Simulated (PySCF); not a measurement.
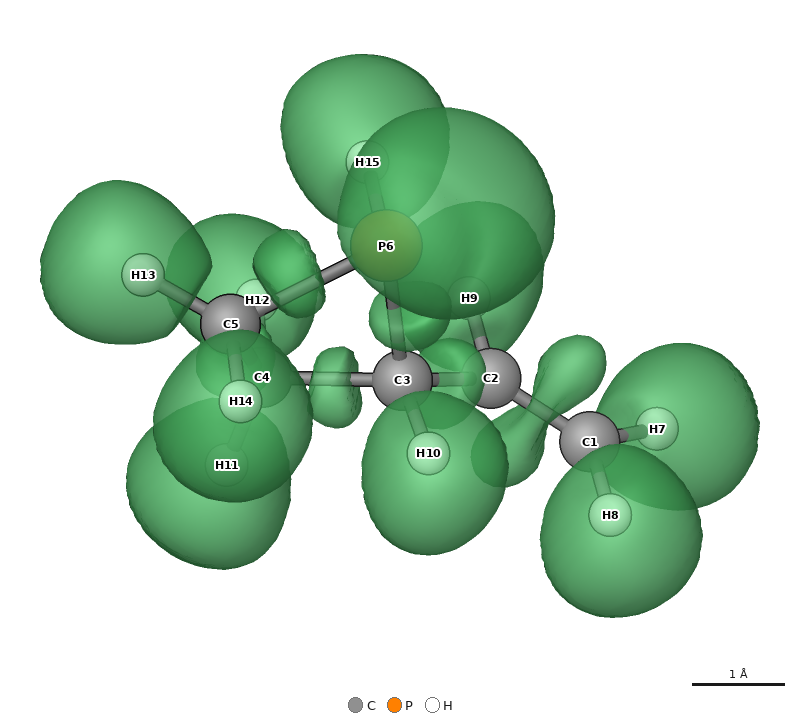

Figure 1: C5H9P. Isosurface of the electron localisation function at 0.8 (green), seen at a tilt. Only the valence region is drawn (cores and ρ < 0.01 e/Å³ removed).

Geometry: GFN2-xTB, normal-mode sample at 300 K.

Method: PySCF, PBE0/pcSseg-1, SCF density, gas phase, non-relativistic.

```xyz
15

C     2.5255    0.6937   -0.0435
C     1.2505    0.8233   -0.1108
C     0.2496   -0.2200    0.1299
C    -1.0142   -0.3686   -0.7580
C    -1.8417   -1.0612    0.2928
P    -0.8361   -0.0970    1.5893
H     3.2124    1.5208   -0.1161
H     2.9923   -0.2780    0.0601
H     0.7231    1.8096   -0.1529
H     0.7457   -1.2525    0.3359
H    -0.7603   -0.6835   -1.8394
H    -1.3413    0.7455   -0.8290
H    -2.9112   -0.9113    0.1176
H    -1.4743   -2.1889    0.4088
H    -1.2872    1.1865    1.3447
```

### What do the ELF domains correspond to?

The surface consists of four regions between bonded C–C atoms (shared pairs), two regions between bonded C–P atoms (shared pairs), nine regions around hydrogen nuclei and one lobe on P, pointing away from the bonds (lone pairs). Along the contacts the grid gives the following. C–C (1.28 Å): the ELF peaks at about 0.90 between the atoms (a multiple bond). C–P (1.82 Å): the ELF peaks at about 0.95 between the atoms (a shared electron pair).

Time and hardware: the PBE0/pcSseg-1 NMR shielding run behind this (15 atoms in its input) took 21 s of wall time on one thread of Arm Neoverse V2, with a peak memory of 0.82 GiB. The host was shared with other jobs.
